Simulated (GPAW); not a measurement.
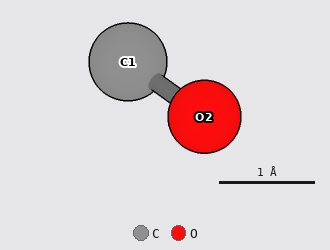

Figure 1. The structure as given in the input (ball-and-stick view, seen at an oblique angle; atoms are numbered from 1 in the order of the input).

## Frequency calculation, with input and output: CO

The run: frequency calculation of CO, SMILES [C-]#[O+]. Method and program: revPBE/real-space grid, RKS, scalar-relativistic datasets (GPAW 26.7.0).

The geometry was optimised with revPBE/fd.

## Input file (calc.py)
```python
from ase.io import read
from ase.thermochemistry import IdealGasThermo
from ase.vibrations import Vibrations
from gpaw import GPAW

mol = read("relaxed.xyz")

dft = GPAW(mode="fd",
           xc="revPBE",
           convergence={"density": 1e-05},
           symmetry="off",
           h=0.2,
           maxiter=100,
           txt="co.txt")
mol.calc = dft

energy = mol.get_potential_energy()
vib = Vibrations(mol, delta=0.01)
vib.run()
vib.summary()
freqs = vib.get_frequencies()
zpe = vib.get_zero_point_energy()

thermo = IdealGasThermo(vib_energies=vib.get_energies(), potentialenergy=energy, atoms=mol, geometry="linear",
                        symmetrynumber=1, spin=0.0, ignore_imag_modes=True)
H = thermo.get_enthalpy(600.0, verbose=False)
S = thermo.get_entropy(600.0, 1000.0, verbose=False)
G = thermo.get_gibbs_energy(temperature=600.0, pressure=1000.0)
```

## File relaxed.xyz
```
2
Lattice="10.943583 0.0 0.0 0.0 10.184544 0.0 0.0 0.0 10.576046" Properties=species:S:1:pos:R:3:magmoms:R:1:forces:R:3 free_energy=-14.980236056950025 energy=-14.980236056950025 dipole="-0.03829903787033197 0.00017447633834827 -0.011786391031201797" magmom=0.0 pbc="F F F"
C        6.00484571       5.07631850       5.49776417       0.00000000       0.00113763       0.01619693      -0.02678882
O        4.91458845       5.08157033       5.16580776       0.00000000       0.00092579      -0.00867619       0.01218345
```

Command:
```bash
python calc.py > calc.log
```

## The program's output
```
---------------------
  #    meV     cm^-1
---------------------
  0   28.4i    229.0i
  1   13.8i    111.2i
  2   12.6     101.6
  3   17.8     143.5
  4   23.1     186.2
  5  262.8    2119.8
---------------------
Zero-point energy: 0.158 eV
Enthalpy components at T = 600.00 K:
===============================
Enthalpy components at T = 600.00 K:
===============================
E_pot                -14.980 eV
E_ZPE                  0.131 eV
Cv_trans (0->T)        0.078 eV
Cv_rot (0->T)          0.052 eV
Cv_vib (0->T)          0.002 eV
-------------------------------
U                    -14.718 eV
===============================
(C_v -> C_p)           0.052 eV
-------------------------------
H                    -14.666 eV
===============================

Entropy components at T = 600.00 K and P = 1000.0 Pa:
=================================================
{"":15s}{"S":13s}     {"T*S:13s}
S_trans (1 bar)    0.0017096 eV/K        1.026 eV
S_rot              0.0005511 eV/K        0.331 eV
S_elec             0.0000000 eV/K        0.000 eV
S_vib              0.0000033 eV/K        0.002 eV
S (1 bar -> P)     0.0003968 eV/K        0.238 eV
-------------------------------------------------
S                  0.0026609 eV/K        1.597 eV
=================================================

Free energy components at T = 600.00 K and P = 1000.0 Pa:
=======================
    H        -14.666 eV
 -T*S         -1.597 eV
-----------------------
    G        -16.263 eV
=======================
```

## Key numbers

```csv
quantity,value
outcome,converged
energy relative to the program's reference atoms,−14.9803 eV
zero-point energy,0.004829 hartree
"wavenumbers, lowest and highest",2120 cm⁻¹
hardware,"1 thread of AMD EPYC (Zen 3), 189 GiB of memory available, shared host"
wall time,4.7 min
peak memory,0.42 GiB
```
